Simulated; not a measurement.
# A GaN/AlN heterostructure: alignment and tunnelling, part 4 of 5

Aim: the band alignment of GaN/AlN and what a thin layer of the second crystal passes. The lead is GaN wurtzite(0001) and the layer set into it AlN wurtzite(0001), on a common net of side 3.22 Å (+0.0 % and +2.9 % against typed lattice constants near PBE's). Layer spacings come from each crystal relaxed along the normal on that net, and the joins take bond lengths estimated from both crystals. The first steps treat the bulk crystals alone.

PBE DFT, plane waves, PAW files (the session's first sound run).

So far. Step 5 (Band edges, strain 0.0288, crystal AlN wurtzite(0001)): The searched edges give 3.47 eV, as on the mesh. Step 9 (Band offsets): The valence offset is -0.64 eV. The program warns that the averaged potential varies by up to 0.68 eV inside a window, over its limit of 0.03 eV, so these middles are not quite bulk-like. The climbs have opposite signs, a built-in field, so the offset depends on where the windows lie.

### 11. Relaxation

This step: PBE DFT, plane waves, PAW files.

The stack is relaxed at a fixed cell, since the spacings at the joins were only estimated. The total length stays as laid. The atoms in the middle of the lead are held.

Contents of input.yaml:

```yaml
crystal:
  lattice:
    - [3.22, 0.0, 0.0]
    - [-1.61, 2.7886018002, 0.0]
    - [0.0, 0.0, 35.7615548229]
  atoms:
    - { symbol: "N", position: [0.3333333333, 0.6666666667, 0.0] }
    - { symbol: Ga, position: [0.6666666667, 0.3333333333, 0.018039191] }
    - { symbol: "N", position: [0.6666666667, 0.3333333333, 0.0732824135] }
    - { symbol: Ga, position: [0.3333333333, 0.6666666667, 0.0913216046] }
    - { symbol: "N", position: [0.3333333333, 0.6666666667, 0.1465648271] }
    - { symbol: Ga, position: [0.6666666667, 0.3333333333, 0.1646040181] }
    - { symbol: "N", position: [0.6666666667, 0.3333333333, 0.2198472406] }
    - { symbol: Ga, position: [0.3333333333, 0.6666666667, 0.2378864317] }
    - { symbol: "N", position: [0.3333333333, 0.6666666667, 0.2931296542] }
    - { symbol: Ga, position: [0.6666666667, 0.3333333333, 0.3111688452] }
    - { symbol: "N", position: [0.6666666667, 0.3333333333, 0.3664120677] }
    - { symbol: Ga, position: [0.3333333333, 0.6666666667, 0.3844512587] }
    - { symbol: "N", position: [0.3333333333, 0.6666666667, 0.4396944812] }
    - { symbol: Ga, position: [0.6666666667, 0.3333333333, 0.4577336723] }
    - { symbol: "N", position: [0.6666666667, 0.3333333333, 0.5129768948] }
    - { symbol: Ga, position: [0.3333333333, 0.6666666667, 0.5310160858] }
    - { symbol: "N", position: [0.3333333333, 0.6666666667, 0.5856341643] }
    - { symbol: Al, position: [0.6666666667, 0.3333333333, 0.6008776416] }
    - { symbol: "N", position: [0.6666666667, 0.3333333333, 0.6545909463] }
    - { symbol: Al, position: [0.3333333333, 0.6666666667, 0.6698344236] }
    - { symbol: "N", position: [0.3333333333, 0.6666666667, 0.7235477282] }
    - { symbol: Al, position: [0.6666666667, 0.3333333333, 0.7387912055] }
    - { symbol: "N", position: [0.6666666667, 0.3333333333, 0.7925045102] }
    - { symbol: Al, position: [0.3333333333, 0.6666666667, 0.8077479875] }
    - { symbol: "N", position: [0.3333333333, 0.6666666667, 0.8614612921] }
    - { symbol: Al, position: [0.6666666667, 0.3333333333, 0.8767047694] }
    - { symbol: "N", position: [0.6666666667, 0.3333333333, 0.9304180741] }
    - { symbol: Al, position: [0.3333333333, 0.6666666667, 0.9456615514] }
kpoints:
  mp_grid: { grid: [12, 12, 1] }
scf:
  occupations: { method: fixed }
  max_iter: 120
hamiltonian:
  xc: pbe
output:
  eigenvalues: false
  forces: true
relax:
  f_tol: 0.03
  max_steps: 40
  constraints: [{ sites: [4, 5, 6, 7, 8, 9, 10, 11] }]
```

Run with:

```sh
$ dft run input.yaml --threads 4 --pin off --max-ram 16384MiB --backend cpu --events-out ev --progress --plain --runs-dir out
```

Numbers of over 12 decimals in the logs are rounded to 6 here.

What it wrote:

```text
settings of this run that can trade accuracy for cost: output.eigenvalues: false. Do not mix this run's numbers with those of runs without the same settings; the input reference describes each key
[...]
Crystal: 28 atoms, lattice volume = 321.114 Å³
Basis set: ecut = 420 eV, 6371 PW (Γ), exchange–correlation on 48×48×480 points (8 copies of the dense FFT grid, shifted against one another)
Bands: 124, of which v1, the nominal top of the filled ones, is band 96 counted from 1 (95 counted from 0)
Symmetry: 6 space group operations
[...]
k-points: 19 of 144 (time reversal used)
[...]
SCF iter   1: F=—  HF=-38888.528429 eV  |F-HF|=—  |Δ(HF+E_count)|=         —  Δρ=1.24e-3  dr2=7.15e-2  ethr=1.77e-3  ⟨swp⟩=4.9  Hψ=7649  notcnv=0  defer=484
[...]
SCF iter   6: F=-38888.516580 eV  HF=-38888.516579 eV  |F-HF|=5.30e-7  |Δ(HF+E_count)|=   3.57e-6  Δρ=2.48e-5  dr2=1.26e-6  ethr=4.62e-9  ⟨swp⟩=2.0  Hψ=7543  notcnv=0
SCF 1 converged in 6 iterations: F = -38888.516580 eV  dr2 = 1.26e-6
[...]
relax step   1: F+E_penalty+E_count = -38888.51657985 eV  Δ(F+E_penalty+E_count) = +0.000e0 eV  max|allowed force component| = 5.902e-1 eV/Å  Δτ_max = 0.0000 Å  (6 SCF iters, dr2 threshold 2.25e-5 eV, accepted)
[...]
SCF iter   5: F=-38888.545522 eV  HF=-38888.545527 eV  |F-HF|=5.70e-6  |Δ(HF+E_count)|=   4.71e-6  Δρ=4.43e-5  dr2=5.06e-6  ethr=1.13e-8  ⟨swp⟩=4.0  Hψ=7713  notcnv=0
SCF 2 converged in 5 iterations: F = -38888.545522 eV  dr2 = 5.06e-6
relax step   2: F+E_penalty+E_count = -38888.54552155 eV  Δ(F+E_penalty+E_count) = -2.894e-2 eV  max|allowed force component| = 2.819e-1 eV/Å  Δτ_max = 0.0351 Å  (5 SCF iters, dr2 threshold 2.18e-5 eV, accepted)
SCF iter   1: F=—  HF=-38888.554970 eV  |F-HF|=—  |Δ(HF+E_count)|=         —  Δρ=1.48e-3  dr2=8.52e-3  ethr=4.29e-5  ⟨swp⟩=3.5  Hψ=4574  notcnv=0  defer=418
[...]
SCF iter   5: F=-38888.553032 eV  HF=-38888.553034 eV  |F-HF|=1.80e-6  |Δ(HF+E_count)|=   2.26e-6  Δρ=3.01e-5  dr2=2.65e-6  ethr=2.59e-9  ⟨swp⟩=4.1  Hψ=7710  notcnv=0
SCF 3 converged in 5 iterations: F = -38888.553032 eV  dr2 = 2.65e-6
relax step   3: F+E_penalty+E_count = -38888.55303227 eV  Δ(F+E_penalty+E_count) = -7.511e-3 eV  max|allowed force component| = 3.533e-2 eV/Å  Δτ_max = 0.0230 Å  (5 SCF iters, dr2 threshold 4.97e-6 eV, accepted)
SCF iter   1: F=—  HF=-38888.553514 eV  |F-HF|=—  |Δ(HF+E_count)|=         —  Δρ=1.71e-4  dr2=4.77e-5  ethr=3.00e-7  ⟨swp⟩=2.1  Hψ=4472  notcnv=0  defer=418
[...]
SCF iter   5: F=-38888.553128 eV  HF=-38888.553128 eV  |F-HF|=1.60e-8  |Δ(HF+E_count)|=   1.14e-8  Δρ=3.00e-6  dr2=3.23e-8  ethr=5.21e-11  ⟨swp⟩=4.0  Hψ=7680  notcnv=0
SCF 4 converged in 5 iterations: F = -38888.553128 eV  dr2 = 3.23e-8
relax step   4: F+E_penalty+E_count = -38888.55312770 eV  Δ(F+E_penalty+E_count) = -9.543e-5 eV  max|allowed force component| = 1.189e-2 eV/Å  Δτ_max = 0.0018 Å  (5 SCF iters, accepted)
SCF converged after 5 iterations
Free energy (F): -38888.553128 eV
[...]
Internal energy: -38888.553128 eV  (E = F + TS)
E sigma→0 (E₀):  -38888.553128 eV
Fermi energy:    8.637197 eV
[...]
--- Forces (eV/Å), atoms counted from 1 ---
  atom   1  N      0.00000000    -0.00000000    -0.00453923
  atom   2  Ga     0.00000000     0.00000000     0.01017007
  atom   3  N      0.00000000     0.00000000    -0.01188963
  atom   4  Ga     0.00000000    -0.00000000     0.00951342
  atom   5  N      0.00000000    -0.00000000     0.15578250
  atom   6  Ga    -0.00000000     0.00000000    -0.18582311
  atom   7  N      0.00000000     0.00000000     0.18623282
  atom   8  Ga     0.00000000    -0.00000000    -0.18642588
  atom   9  N      0.00000000    -0.00000000     0.18639294
  atom  10  Ga    -0.00000000     0.00000000    -0.18745645
  atom  11  N      0.00000000     0.00000000     0.18522666
  atom  12  Ga     0.00000000    -0.00000000    -0.15470895
  atom  13  N      0.00000000    -0.00000000    -0.00864692
  atom  14  Ga    -0.00000000     0.00000000     0.00872268
  atom  15  N      0.00000000     0.00000000    -0.00829768
  atom  16  Ga     0.00000000    -0.00000000     0.00736974
  atom  17  N      0.00000000    -0.00000000    -0.00530091
  atom  18  Al     0.00000000     0.00000000     0.00297905
  atom  19  N     -0.00000000     0.00000000    -0.00207621
  atom  20  Al     0.00000000    -0.00000000     0.00164355
  atom  21  N     -0.00000000     0.00000000    -0.00255532
  atom  22  Al     0.00000000     0.00000000     0.00231127
  atom  23  N      0.00000000     0.00000000    -0.00239423
  atom  24  Al    -0.00000000    -0.00000000     0.00256456
  atom  25  N      0.00000000    -0.00000000    -0.00243154
  atom  26  Al    -0.00000000     0.00000000     0.00223991
  atom  27  N      0.00000000     0.00000000    -0.00217911
  atom  28  Al     0.00000000    -0.00000000     0.00356600
  max |Σ_I F_I| component: 1.00e-5 eV/Å
--- Relaxed structure (4 steps of the walk, 4 accepted, 0 SCFs on fresh bases) ---
  F+E_penalty+E_count = -38888.55312770 eV   max|allowed force component| = 1.189e-2 eV/Å
  atoms:
    - { symbol: N, position: [0.333333, 0.666667, 0.000288814] }
    - { symbol: Ga, position: [0.666667, 0.333333, 0.018239] }
    - { symbol: N, position: [0.666667, 0.333333, 0.073600] }
    - { symbol: Ga, position: [0.333333, 0.666667, 0.091233] }
    - { symbol: N, position: [0.333333, 0.666667, 0.1465648271] }
    - { symbol: Ga, position: [0.666667, 0.333333, 0.164604] }
    - { symbol: N, position: [0.666667, 0.333333, 0.219847] }
    - { symbol: Ga, position: [0.333333, 0.666667, 0.237886] }
    - { symbol: N, position: [0.333333, 0.666667, 0.2931296542] }
    - { symbol: Ga, position: [0.666667, 0.333333, 0.311169] }
    - { symbol: N, position: [0.666667, 0.333333, 0.366412] }
    - { symbol: Ga, position: [0.333333, 0.666667, 0.384451] }
    - { symbol: N, position: [0.333333, 0.666667, 0.439818] }
    - { symbol: Ga, position: [0.666667, 0.333333, 0.457450] }
    - { symbol: N, position: [0.666667, 0.333333, 0.512837] }
    - { symbol: Ga, position: [0.333333, 0.666667, 0.530569] }
    - { symbol: N, position: [0.333333, 0.666667, 0.586072] }
    - { symbol: Al, position: [0.666667, 0.333333, 0.601622] }
    - { symbol: N, position: [0.666667, 0.333333, 0.654913] }
    - { symbol: Al, position: [0.333333, 0.666667, 0.670736] }
    - { symbol: N, position: [0.333333, 0.666667, 0.723981] }
    - { symbol: Al, position: [0.666667, 0.333333, 0.739795] }
    - { symbol: N, position: [0.666667, 0.333333, 0.793040] }
    - { symbol: Al, position: [0.333333, 0.666667, 0.808856] }
    - { symbol: N, position: [0.333333, 0.666667, 0.862099] }
    - { symbol: Al, position: [0.666667, 0.333333, 0.877919] }
    - { symbol: N, position: [0.666667, 0.333333, 0.931164] }
    - { symbol: Al, position: [0.333333, 0.666667, 0.946940] }
[...]
```

Wall time 60 s (4 threads of Arm Neoverse V1, shared host); peak memory 1.3 GiB; 4 min of CPU time.

The steps of the relaxation:

| step | energy less that of the first step (eV) | largest force component (eV/Å) |
| --- | --- | --- |
| 1 | 0.0000 | 0.5902 |
| 2 | -0.0289 | 0.2819 |
| 3 | -0.0365 | 0.0353 |
| 4 | -0.0365 | 0.0119 |

The run keeps the 6 symmetry operations that it works with, so distortions that break them were not tested.

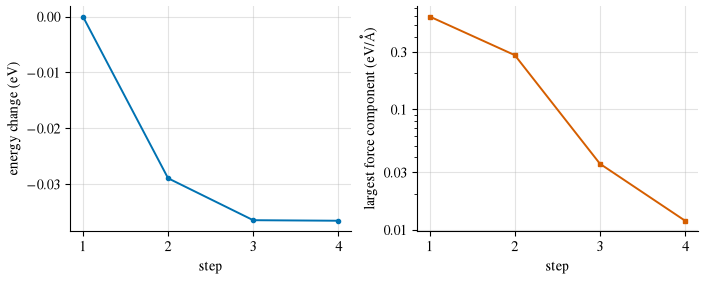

Energy and largest force along the relaxation.

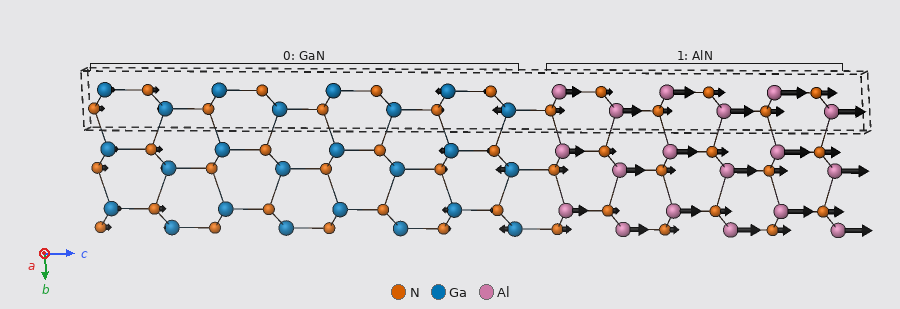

Displacements in the relaxation, exaggerated; the longest in the cell stands for 0.05 Å. 1×3×1 cells are drawn.

The atoms that moved most (Å):

```csv
atom,dx,dy,dz,length
Al28,0.000,0.000,0.046,0.046
Al26,0.000,0.000,0.043,0.043
Al24,0.000,0.000,0.040,0.040
Al22,0.000,0.000,0.036,0.036
Al20,0.000,0.000,0.032,0.032
N27,0.000,0.000,0.027,0.027
Al18,0.000,0.000,0.027,0.027
N25,0.000,0.000,0.023,0.023
```

The relaxed structure:

```xyz
28
Lattice="3.2200 0.0000 0.0000 -1.6100 2.7886 0.0000 0.0000 0.0000 35.7616" Properties=species:S:1:pos:R:3 pbc="T T T"
N     0.0000    1.8591    0.0103
Ga    1.6100    0.9295    0.6522
N     1.6100    0.9295    2.6321
Ga    0.0000    1.8591    3.2626
N     0.0000    1.8591    5.2414
Ga    1.6100    0.9295    5.8865
N     1.6100    0.9295    7.8621
Ga    0.0000    1.8591    8.5072
N     0.0000    1.8591   10.4828
Ga    1.6100    0.9295   11.1279
N     1.6100    0.9295   13.1035
Ga    0.0000    1.8591   13.7486
N     0.0000    1.8591   15.7286
Ga    1.6100    0.9295   16.3591
N     1.6100    0.9295   18.3399
Ga    0.0000    1.8591   18.9740
N     0.0000    1.8591   20.9588
Al    1.6100    0.9295   21.5150
N     1.6100    0.9295   23.4207
Al    0.0000    1.8591   23.9865
N     0.0000    1.8591   25.8907
Al    1.6100    0.9295   26.4562
N     1.6100    0.9295   28.3603
Al    0.0000    1.8591   28.9259
N     0.0000    1.8591   30.8300
Al    1.6100    0.9295   31.3957
N     1.6100    0.9295   33.2999
Al    0.0000    1.8591   33.8640
```

This step gave:

| Property | Result |
| --- | --- |
| free energy | -38888.5531 eV |
| Fermi energy | 8.637 eV |

The largest force component on a free atom ends at 0.012 eV/Å.

### 12. T(E) with relaxed joins

This step: PBE DFT, plane waves, PAW files; ballistic transmission by layer matching, the first crystal as both leads.

T(E) again on the relaxed positions.

Contents of input.yaml:

```yaml
crystal:
  lattice:
    - [3.22, 0.0, 0.0]
    - [-1.61, 2.7886018002, 0.0]
    - [0.0, 0.0, 35.7615548229]
  atoms:
    - { symbol: "N", position: [0.3333333333, 0.6666666667, 0.0002888138] }
    - { symbol: Ga, position: [0.6666666667, 0.3333333333, 0.0182387456] }
    - { symbol: "N", position: [0.6666666667, 0.3333333333, 0.0736003437] }
    - { symbol: Ga, position: [0.3333333333, 0.6666666667, 0.0912328922] }
    - { symbol: "N", position: [0.3333333333, 0.6666666667, 0.1465648271] }
    - { symbol: Ga, position: [0.6666666667, 0.3333333333, 0.1646040181] }
    - { symbol: "N", position: [0.6666666667, 0.3333333333, 0.2198472406] }
    - { symbol: Ga, position: [0.3333333333, 0.6666666667, 0.2378864317] }
    - { symbol: "N", position: [0.3333333333, 0.6666666667, 0.2931296542] }
    - { symbol: Ga, position: [0.6666666667, 0.3333333333, 0.3111688452] }
    - { symbol: "N", position: [0.6666666667, 0.3333333333, 0.3664120677] }
    - { symbol: Ga, position: [0.3333333333, 0.6666666667, 0.3844512587] }
    - { symbol: "N", position: [0.3333333333, 0.6666666667, 0.4398180072] }
    - { symbol: Ga, position: [0.6666666667, 0.3333333333, 0.4574503034] }
    - { symbol: "N", position: [0.6666666667, 0.3333333333, 0.5128371901] }
    - { symbol: Ga, position: [0.3333333333, 0.6666666667, 0.5305688538] }
    - { symbol: "N", position: [0.3333333333, 0.6666666667, 0.5860720511] }
    - { symbol: Al, position: [0.6666666667, 0.3333333333, 0.6016224701] }
    - { symbol: "N", position: [0.6666666667, 0.3333333333, 0.6549127176] }
    - { symbol: Al, position: [0.3333333333, 0.6666666667, 0.6707356379] }
    - { symbol: "N", position: [0.3333333333, 0.6666666667, 0.7239814987] }
    - { symbol: Al, position: [0.6666666667, 0.3333333333, 0.7397952306] }
    - { symbol: "N", position: [0.6666666667, 0.3333333333, 0.7930397676] }
    - { symbol: Al, position: [0.3333333333, 0.6666666667, 0.8088558314] }
    - { symbol: "N", position: [0.3333333333, 0.6666666667, 0.8620992857] }
    - { symbol: Al, position: [0.6666666667, 0.3333333333, 0.8779185459] }
    - { symbol: "N", position: [0.6666666667, 0.3333333333, 0.9311643958] }
    - { symbol: Al, position: [0.3333333333, 0.6666666667, 0.9469400452] }
kpoints:
  mp_grid: { grid: [12, 12, 1] }
scf:
  occupations: { method: fixed }
  max_iter: 120
hamiltonian:
  xc: pbe
output:
  eigenvalues: true
  transmission:
    leads: [[6, 10]]
    kpoints: [[0.0, 0.0]]
    e_range: [-1.5, 3.7]
    de: 0.07
  write_potential: true
  write_density: true
  volumetric_format: npy
checkpoint:
  write: relaxed.run
  compress: false
  write_wavefunctions: false
```

What it wrote:

```text
[...]
Crystal: 28 atoms, lattice volume = 321.114 Å³
Basis set: ecut = 420 eV, 6371 PW (Γ)
Bands: 124, of which v1, the nominal top of the filled ones, is band 96 counted from 1 (95 counted from 0)
Symmetry: 6 space group operations
[...]
k-points: 19 of 144 (time reversal used)
[...]
SCF iter   1: F=—  HF=-38888.554888 eV  |F-HF|=—  |Δ(HF+E_count)|=         —  Δρ=1.10e-3  dr2=1.98e-2  ethr=1.77e-3  ⟨swp⟩=4.8  Hψ=7788  notcnv=0  defer=481
[...]
SCF iter   8: F=-38888.553286 eV  HF=-38888.553286 eV  |F-HF|=5.01e-9  |Δ(HF+E_count)|=   4.94e-8  Δρ=2.26e-6  dr2=1.92e-8  ethr=5.21e-11  ⟨swp⟩=2.5  Hψ=4644  notcnv=0
SCF 1 converged in 8 iterations: F = -38888.553286 eV  dr2 = 1.92e-8
[...]
transmission: 7 of 48 steps passed
transmission: 15 of 48 steps passed
[...]
transmission: 48 of 48 steps passed
SCF converged after 8 iterations
Free energy (F): -38888.553286 eV
[...]
Internal energy: -38888.553286 eV  (E = F + TS)
E sigma→0 (E₀):  -38888.553286 eV
Fermi energy:    8.637311 eV
[...]
--- Band table (eV; the first three rows and the last of 19) ---
  k-point 0: bands = [... 92 lower, 8.3804, 8.3804, 8.6373, 8.6373, 10.2022, 10.9009, 11.3797, 11.9270, ... 24 higher]
  k-point 1: bands = [... 92 lower, 8.2982, 8.3003, 8.3832, 8.5690, 10.6889, 11.2979, 11.7523, 12.2471, ... 24 higher]
  k-point 2: bands = [... 92 lower, 7.9772, 8.0881, 8.2293, 8.3784, 11.5151, 12.0131, 12.4233, 12.8285, ... 24 higher]
  k-point 18: bands = [... 92 lower, 6.9010, 6.9297, 7.2944, 7.3458, 13.1249, 13.5553, 13.7553, 14.2836, ... 24 higher]
--- Transmission ---
  basis      : 85 plane waves across, 48 finite elements along
  points     : 1, as listed
[...]
channels       : 0.000000e0 a spin
[...]
slowest decay  : 0.1238 /Å at (0.0000, 0.0000)
  junction   : crystal 0 to crystal 0, 9.17 to 39.70 Å
    transmission   : 0.000000e0 a spin
[...]
```

It took 34 s on 4 threads; peak memory 1.4 GiB.

The run converged, but its result is set aside: the leads' potential steps by 362 meV from one period to the next, far too much for a lead.

(Part 4 of 5 ends here.)

[Logs are printed without paths, hosts, clocks, repeated set-up lines and the standing remarks that a program may print on its own settings, such as how far it seeks lower states.]

[Hosts, paths, dates, database ids (printed as entryN), source tags and the programs' standing remarks are cut or masked in the printed files.]
